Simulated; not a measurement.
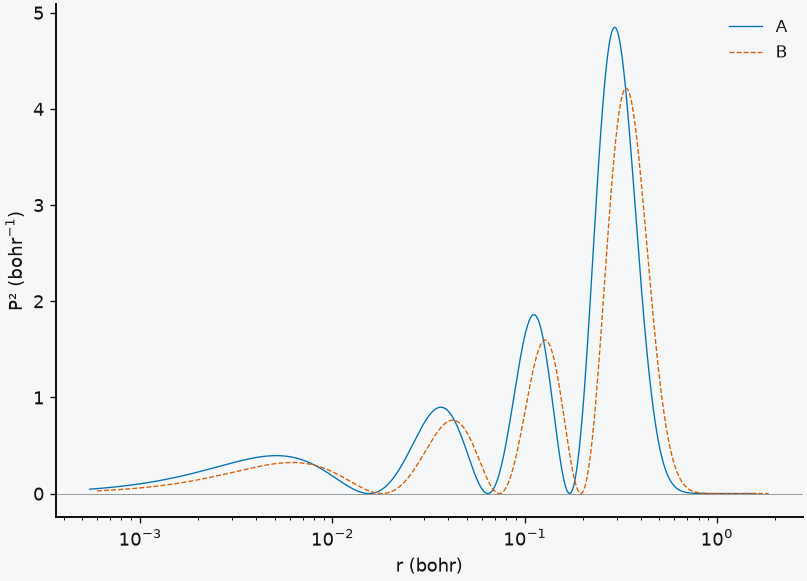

Two nuclei with the same 44 electrons, [Kr] 4d7 5s1 (4d3/2: 4, 4d5/2: 3), were computed: Po⁴⁰⁺; U⁴⁸⁺. Method: Dirac Kohn-Sham, LDA (Slater exchange, Perdew-Wang correlation), spin-unpolarised, spherical densities, finite nucleus; computed with the in-house radial solver.

The plot shows P² of the 4s orbital in both runs (large components where relativistic).

Which curve belongs to which run?

Answer. A is U⁴⁸⁺ (⟨r⟩ = 0.299 bohr, eigenvalue −3435 eV); B is Po⁴⁰⁺ (⟨r⟩ = 0.344 bohr, eigenvalue −2510 eV). The larger nuclear charge pulls the orbital in.

Of two timed runs behind this, the shorter needed 0.2 s of wall time and the longer 0.22 s, on one thread (processor not recorded).
